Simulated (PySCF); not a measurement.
# C₆H₁₀O₂: magnetic properties

What do calculations give for the magnetic properties of C₆H₁₀O₂ (`OC[C@@H]1[C@H]2C[C@]1(O)C2`)?

Programs: PySCF 2.14.0, with routines of our own; each step states its level. All values are computed. Atoms count from 0.

### 1 The starting structure

18 atoms, charge 0, multiplicity 1; geometry from: GFN2-xTB.

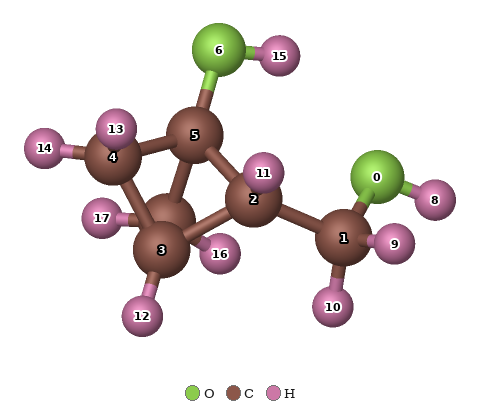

The starting geometry (oxygen green, carbon brown, hydrogen pink).

### 2 Magnetic properties: GIAO wB97X-D/pcSseg-1

Job settings and geometry (Å):

```
{"job": {"kind": "mag", "xc": "wB97X-D", "basis": "pcSseg-1", "isotopologues": 2}, "charge": 0, "multiplicity": 1}
O      2.056850     0.835052    -0.522023
C      1.713645    -0.212280     0.371638
C      0.250419    -0.052214     0.781712
C     -0.803566    -1.092911     0.349023
C     -1.866301    -0.000190     0.566313
C     -0.713393     0.678594    -0.189633
O     -0.657455     1.996606    -0.564708
C     -0.668124    -0.577534    -1.093509
H      2.986527     0.756058    -0.756823
H      2.352307    -0.165525     1.263767
H      1.878562    -1.187244    -0.108040
H      0.174477     0.275162     1.819140
H     -0.856098    -2.126108     0.670203
H     -2.041422     0.327335     1.588489
H     -2.800915    -0.110543     0.023559
H      0.251559     2.170707    -0.842485
H      0.258284    -0.775739    -1.622601
H     -1.524114    -0.732911    -1.745680
```

With the program's defaults for keys left out, this is: GIAO wB97X-D/pcSseg-1 magnetisability, rotational g tensor and spin-rotation constants, non-relativistic, gas phase.

Run with:

```console
$ OMP_NUM_THREADS=1 python excited_run.py task.json out
```

One launch serves the whole session: the jobs run in the order shown.

Standard output:

```text
coarse grid: 14888 points
cycle   1  E = -384.6500035133  dE =  1.813e+00  |g| = 8.325e-01  |ddm| = 3.779e+00
cycle   2  E = -384.6451602285  dE =  4.843e-03  |g| = 9.026e-01  |ddm| = 1.176e+00
cycle   3  E = -384.7776182586  dE = -1.325e-01  |g| = 6.195e-02  |ddm| = 6.212e-01
cycle   4  E = -384.7783177942  dE = -6.995e-04  |g| = 2.889e-02  |ddm| = 6.854e-02
cycle   5  E = -384.7785131758  dE = -1.954e-04  |g| = 6.432e-03  |ddm| = 3.013e-02
cycle   6  E = -384.7785229934  dE = -9.818e-06  |g| = 1.768e-03  |ddm| = 7.295e-03
final grid: 143384 points
cycle   7  E = -384.8485634275  dE = -2.756e-04  |g| = 6.656e-03  |ddm| = 7.128e-02
cycle   8  E = -384.8485676291  dE = -4.202e-06  |g| = 6.183e-03  |ddm| = 1.563e-02
cycle   9  E = -384.8485751559  dE = -7.527e-06  |g| = 8.905e-04  |ddm| = 4.851e-03
cycle  10  E = -384.8485753431  dE = -1.872e-07  |g| = 4.656e-04  |ddm| = 1.473e-03
cycle  11  E = -384.8485753877  dE = -4.462e-08  |g| = 7.837e-05  |ddm| = 5.498e-04
cycle  12  E = -384.8485753903  dE = -2.610e-09  |g| = 2.287e-05  |ddm| = 1.844e-04
cycle  13  E = -384.8485753906  dE = -2.215e-10  |g| = 9.833e-06  |ddm| = 6.097e-05
converged SCF energy = -384.8485753906

Magnetisability tensor (1e-30 J/T^2)
    -1213.48      -22.45       23.67
      -22.45    -1365.41       85.68
       23.67       85.68    -1223.67
isotropic -1267.52   principal values   -1410.44  -1213.37  -1178.77
isotropic susceptibility -76.332 1e-6 cm^3/mol

Inertial axes            a          b          c
rot. const./GHz      3.2616     2.0066     1.5847
chi total           -74.044    -83.637    -71.315
chi diamagnetic    -477.759   -714.252   -859.077
chi paramagnetic    403.715    630.615    787.762
quadrupole/D A        9.413     -7.058     -2.354
g nuclear            0.5960     0.5988     0.5786
g electronic        -0.6186    -0.5945    -0.5865
g total             -0.0226     0.0043    -0.0079

Spin-rotation constants (kHz, H = +C I.J)
atom  isotope        aa         bb         cc
  8     1H       -0.022     -0.265     -0.188
  9     1H       -0.156     -0.186     -0.002
 10     1H       -0.299     -0.075     -0.024
 11     1H       -0.360     -0.231      0.077
 12     1H       -0.335      0.062     -0.183
 13     1H       -0.322     -0.237      0.047
 14     1H        0.019     -0.220     -0.129
 15     1H        0.046     -0.208     -0.173
 16     1H       -0.018     -0.223     -0.088
 17     1H       -0.096     -0.226     -0.067
  0    17O*      -0.018     -0.209     -0.144
  1    13C*       0.745      0.358      0.373
  2    13C*       0.682      0.394      0.348
  3    13C*       0.442      0.334      0.232
  4    13C*       0.671      0.405      0.272
  5    13C*       0.804      0.350      0.377
  6    17O*      -0.374     -0.205     -0.209
  7    13C*       0.624      0.347      0.336
* in the singly substituted isotopologue

Isotopologues: g along a, b, c
2H    at 8,9,10,11,12,1    -0.0193     0.0036    -0.0069
18O   at 0                 -0.0224     0.0039    -0.0077
```

It took 85 s on 1 thread of Arm Neoverse N1, shared host; peak memory 0.88 GiB.

Key values:

| quantity | value |
| --- | --- |
| magnetisability | -1268·10⁻³⁰ J/T² |
| molar susceptibility | -76.3·10⁻⁶ cm³/mol |
| rotational g (a, b, c) | -0.0226, 0.0043, -0.0079 |

The fields below are evaluated on a grid from the run's orbitals.

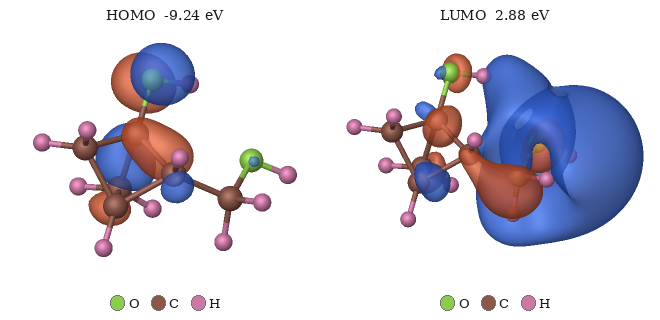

Frontier orbitals at wB97X-D/pcSseg-1; each surface holds 70 % of the orbital's density, blue and red mark the sign.

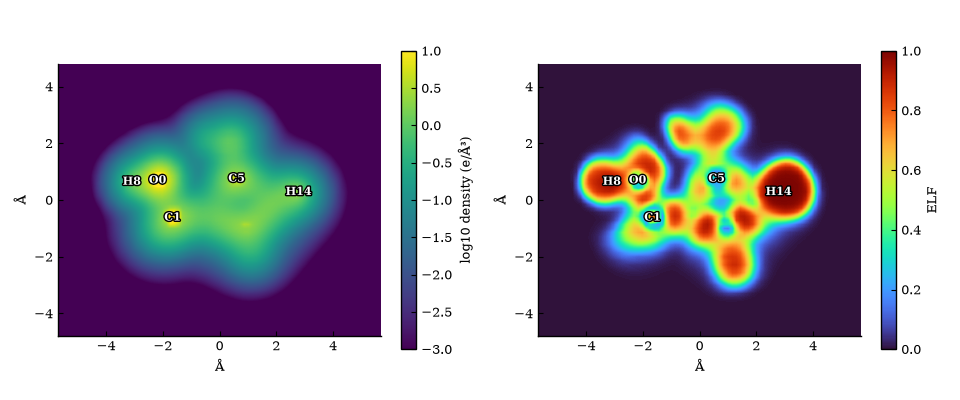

Density (left) and ELF (right) in a plane through or near 5 of the atoms.

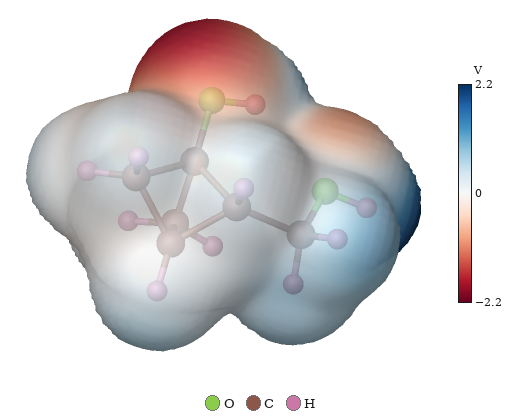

The potential that a unit positive charge feels on the 0.002 e/bohr³ surface, from -1.80 V near O6 to 2.20 V near H8.

### 3 Magnetic properties: GIAO OLYP/pcSseg-0

Settings changed since step 2:

```diff
@@ -1,2 +1,2 @@
-{"job": {"kind": "mag", "xc": "wB97X-D", "basis": "pcSseg-1", "isotopologues": 2}, "charge": 0, "multiplicity": 1}
+{"job": {"kind": "mag", "xc": "OLYP", "basis": "pcSseg-0", "scf": {"aux": "def2-universal-jkfit"}}, "charge": 0, "multiplicity": 1}
 O      2.056850     0.835052    -0.522023
```

Method: GIAO OLYP/pcSseg-0 magnetisability, rotational g tensor and spin-rotation constants, non-relativistic, gas phase.

Standard output:

```text
final grid: 143384 points
cycle   1  E = -383.7943061646  dE =  1.155e+00  |g| = 8.677e-01  |ddm| = 5.980e+00
cycle   2  E = -383.5179505100  dE =  2.764e-01  |g| = 1.482e+00  |ddm| = 3.450e+00
cycle   3  E = -383.9377430597  dE = -4.198e-01  |g| = 1.311e-01  |ddm| = 2.403e+00
cycle   4  E = -383.9414088678  dE = -3.666e-03  |g| = 5.963e-02  |ddm| = 4.142e-01
cycle   5  E = -383.9422902719  dE = -8.814e-04  |g| = 9.915e-03  |ddm| = 1.826e-01
cycle   6  E = -383.9423084092  dE = -1.814e-05  |g| = 5.301e-03  |ddm| = 1.884e-02
cycle   7  E = -383.9423140032  dE = -5.594e-06  |g| = 5.917e-04  |ddm| = 9.672e-03
cycle   8  E = -383.9423140651  dE = -6.189e-08  |g| = 2.594e-04  |ddm| = 1.497e-03
cycle   9  E = -383.9423140814  dE = -1.627e-08  |g| = 3.475e-05  |ddm| = 6.040e-04
cycle  10  E = -383.9423140816  dE = -2.634e-10  |g| = 1.615e-05  |ddm| = 8.975e-05
converged SCF energy = -383.9423140816

Magnetisability tensor (1e-30 J/T^2)
    -1225.66      -25.18       24.54
      -25.18    -1364.76       87.10
       24.54       87.10    -1223.53
isotropic -1271.32   principal values   -1412.23  -1222.77  -1178.96
isotropic susceptibility -76.561 1e-6 cm^3/mol

Inertial axes            a          b          c
rot. const./GHz      3.2616     2.0066     1.5847
chi total           -74.814    -83.621    -71.247
chi diamagnetic    -478.887   -714.635   -859.982
chi paramagnetic    404.073    631.014    788.736
quadrupole/D A        9.961     -7.776     -2.185
g nuclear            0.5960     0.5988     0.5786
g electronic        -0.6192    -0.5949    -0.5872
g total             -0.0232     0.0039    -0.0086

Spin-rotation constants (kHz, H = +C I.J)
atom  isotope        aa         bb         cc
  8     1H       -0.058     -0.306     -0.224
  9     1H       -0.191     -0.205     -0.013
 10     1H       -0.327     -0.089     -0.034
 11     1H       -0.394     -0.256      0.071
 12     1H       -0.373      0.052     -0.200
 13     1H       -0.353     -0.260      0.045
 14     1H       -0.004     -0.243     -0.137
 15     1H        0.003     -0.242     -0.210
 16     1H       -0.025     -0.247     -0.101
 17     1H       -0.111     -0.249     -0.079
  0    17O*      -0.015     -0.236     -0.158
  1    13C*       0.756      0.359      0.381
  2    13C*       0.667      0.372      0.344
  3    13C*       0.414      0.341      0.220
  4    13C*       0.664      0.394      0.266
  5    13C*       0.757      0.356      0.357
  6    17O*      -0.347     -0.225     -0.206
  7    13C*       0.602      0.330      0.336
* in the singly substituted isotopologue
```

It took 26 s on 1 thread of Arm Neoverse N1, shared host; peak memory 0.53 GiB.

From this job:

| quantity | value |
| --- | --- |
| magnetisability | -1271·10⁻³⁰ J/T² |
| molar susceptibility | -76.6·10⁻⁶ cm³/mol |
| rotational g (a, b, c) | -0.0232, 0.0039, -0.0086 |

### 4 Magnetic properties: GIAO revPBE/6-31G*

Settings changed since step 3:

```diff
@@ -1,2 +1,2 @@
-{"job": {"kind": "mag", "xc": "OLYP", "basis": "pcSseg-0", "scf": {"aux": "def2-universal-jkfit"}}, "charge": 0, "multiplicity": 1}
+{"job": {"kind": "mag", "xc": "revPBE", "basis": "6-31G*", "scf": {"guess": "1e", "max_cycle": 88}}, "charge": 0, "multiplicity": 1}
 O      2.056850     0.835052    -0.522023
```

Method: GIAO revPBE/6-31G* magnetisability, rotational g tensor and spin-rotation constants, non-relativistic, gas phase.

Standard output:

```text
final grid: 143384 points
cycle   1  E = -297.5808977213  dE =  1.824e+01  |g| = 9.949e+00  |ddm| = 9.540e+01
cycle   2  E = -254.7612268131  dE =  4.282e+01  |g| = 1.562e+01  |ddm| = 9.593e+01
cycle   3  E = -353.4955474330  dE = -9.873e+01  |g| = 8.848e+00  |ddm| = 1.470e+01
cycle   4  E = -348.4111864342  dE =  5.084e+00  |g| = 9.161e+00  |ddm| = 2.530e+01
cycle   5  E = -379.5074450162  dE = -3.110e+01  |g| = 4.284e+00  |ddm| = 2.553e+01
cycle   6  E = -361.8017008308  dE =  1.771e+01  |g| = 7.721e+00  |ddm| = 1.974e+01
cycle   7  E = -384.2503501092  dE = -2.245e+01  |g| = 1.556e+00  |ddm| = 1.894e+01
cycle   8  E = -384.5285272354  dE = -2.782e-01  |g| = 1.194e+00  |ddm| = 1.862e+00
cycle   9  E = -384.7766122824  dE = -2.481e-01  |g| = 5.982e-01  |ddm| = 1.288e+00
cycle  10  E = -384.8526623165  dE = -7.605e-02  |g| = 3.163e-01  |ddm| = 1.063e+00
cycle  11  E = -384.8722691764  dE = -1.961e-02  |g| = 9.892e-02  |ddm| = 3.754e-01
cycle  12  E = -384.8742824508  dE = -2.013e-03  |g| = 3.594e-02  |ddm| = 1.328e-01
cycle  13  E = -384.8745655171  dE = -2.831e-04  |g| = 1.455e-02  |ddm| = 5.517e-02
cycle  14  E = -384.8746181715  dE = -5.265e-05  |g| = 2.769e-03  |ddm| = 1.850e-02
cycle  15  E = -384.8746195422  dE = -1.371e-06  |g| = 1.190e-03  |ddm| = 3.466e-03
cycle  16  E = -384.8746198164  dE = -2.743e-07  |g| = 2.185e-04  |ddm| = 1.261e-03
cycle  17  E = -384.8746198215  dE = -5.039e-09  |g| = 1.521e-04  |ddm| = 3.544e-04
cycle  18  E = -384.8746198264  dE = -4.966e-09  |g| = 6.183e-05  |ddm| = 2.191e-04
cycle  19  E = -384.8746198273  dE = -8.627e-10  |g| = 6.188e-06  |ddm| = 6.232e-05
converged SCF energy = -384.8746198273

Magnetisability tensor (1e-30 J/T^2)
    -1172.59      -20.57       22.90
      -20.57    -1313.40       85.56
       22.90       85.56    -1175.77
isotropic -1220.59   principal values   -1358.75  -1171.89  -1131.13
isotropic susceptibility -73.506 1e-6 cm^3/mol

Inertial axes            a          b          c
rot. const./GHz      3.2616     2.0066     1.5847
chi total           -71.521    -80.592    -68.404
chi diamagnetic    -475.959   -713.148   -857.404
chi paramagnetic    404.438    632.557    789.000
quadrupole/D A        8.947     -6.342     -2.605
g nuclear            0.5960     0.5988     0.5786
g electronic        -0.6197    -0.5963    -0.5874
g total             -0.0237     0.0024    -0.0088

Spin-rotation constants (kHz, H = +C I.J)
atom  isotope        aa         bb         cc
  8     1H       -0.022     -0.287     -0.203
  9     1H       -0.164     -0.190     -0.004
 10     1H       -0.300     -0.073     -0.026
 11     1H       -0.368     -0.230      0.080
 12     1H       -0.348      0.067     -0.188
 13     1H       -0.330     -0.244      0.047
 14     1H        0.018     -0.225     -0.133
 15     1H        0.046     -0.228     -0.188
 16     1H       -0.014     -0.226     -0.090
 17     1H       -0.096     -0.231     -0.069
  0    17O*      -0.066     -0.236     -0.152
  1    13C*       0.710      0.337      0.352
  2    13C*       0.641      0.378      0.323
  3    13C*       0.438      0.314      0.228
  4    13C*       0.632      0.385      0.254
  5    13C*       0.763      0.329      0.358
  6    17O*      -0.360     -0.213     -0.207
  7    13C*       0.576      0.329      0.317
* in the singly substituted isotopologue
```

It took 66 s on 1 thread of Arm Neoverse N1, shared host; peak memory 0.53 GiB.

Despite a poor start guess, the SCF converged in 19 cycles.

In short:

| quantity | value |
| --- | --- |
| magnetisability | -1221·10⁻³⁰ J/T² |
| molar susceptibility | -73.5·10⁻⁶ cm³/mol |
| rotational g (a, b, c) | -0.0237, 0.0024, -0.0088 |

### 5 Magnetic properties side by side

| level | ξ (10⁻³⁰ J/T²) | g(a) | g(b) | gap (eV) | functions | time |
| --- | --- | --- | --- | --- | --- | --- |
| GIAO wB97X-D/pcSseg-1 | -1268 | -0.0226 | 0.0043 | 12.12 | 186 | 85 s |
| GIAO OLYP/pcSseg-0 | -1271 | -0.0232 | 0.0039 | 5.68 | 92 | 26 s |
| GIAO revPBE/6-31G* | -1221 | -0.0237 | 0.0024 | 6.36 | 132 | 66 s |

### 6 What came out

| quantity | value |
| --- | --- |
| magnetisability (step 2, GIAO wB97X-D/pcSseg-1) | -1268·10⁻³⁰ J/T² |
| molar susceptibility (step 2, GIAO wB97X-D/pcSseg-1) | -76.3·10⁻⁶ cm³/mol |
| rotational g (a, b, c) (step 2, GIAO wB97X-D/pcSseg-1) | -0.0226, 0.0043, -0.0079 |
| surface potential, least and greatest | -1.80 V and 2.20 V |
| magnetisability over the levels | -1271 to -1221·10⁻³⁰ J/T² |

**Reading.** The magnetisability spreads by 4.0 % over 3 levels, from GIAO OLYP/pcSseg-0 (26 s) to GIAO revPBE/6-31G* (66 s); the runs took 26 s to 85 s. Vibrational averaging and real surroundings are missing from these values.
